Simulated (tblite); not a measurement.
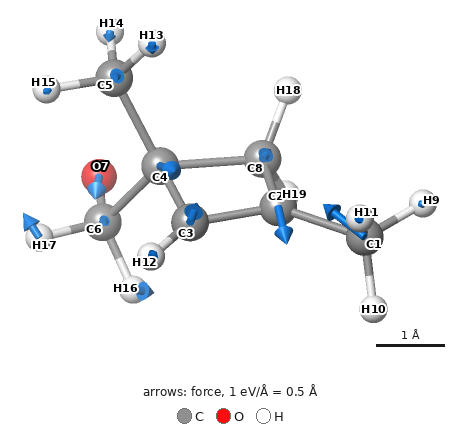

Starting geometry of C7H11O (multiplicity 2) with the computed forces as blue arrows. A ball-and-stick model, seen from a free direction.

These are results of GFN2-xTB geometry optimisation, gas phase (tblite 0.8.0), not measurements. 

Question: Is this structure relaxed? If not, where do the atoms go?

Answer: It isn't relaxed: the largest force vector, on C4, is 2.12 eV/Å. The final displacements have little in common with the starting forces (cosine between the two patterns 0.13). H11 moves most after the best rigid fit: 0.89 Å. Largest moves by element: H 0.89 Å, O 0.19 Å, C 0.15 Å. Some distances before and after: C1–C2 1.558 → 1.477 Å, C3–C4 1.557 → 1.491 Å, C4–C6 1.580 → 1.618 Å, C4–C5 1.538 → 1.510 Å. Among the angles between lasting bonds that change: H16–C6–H17 99.9° → 109.7°, C3–C4–C5 111.7° → 119.0°, C6–C4–C8 116.5° → 110.7°. Among other motions, torsion angles change about C1–C2 by about 50°. The energy falls by 0.372 eV in 111 geometry steps.

The GFN2-xTB geometry optimisation behind this (19 atoms in its input) took 0.8 s (wall time) on one thread of AMD EPYC 7B13, with a peak memory of 0.18 GiB. The host was shared with other jobs.
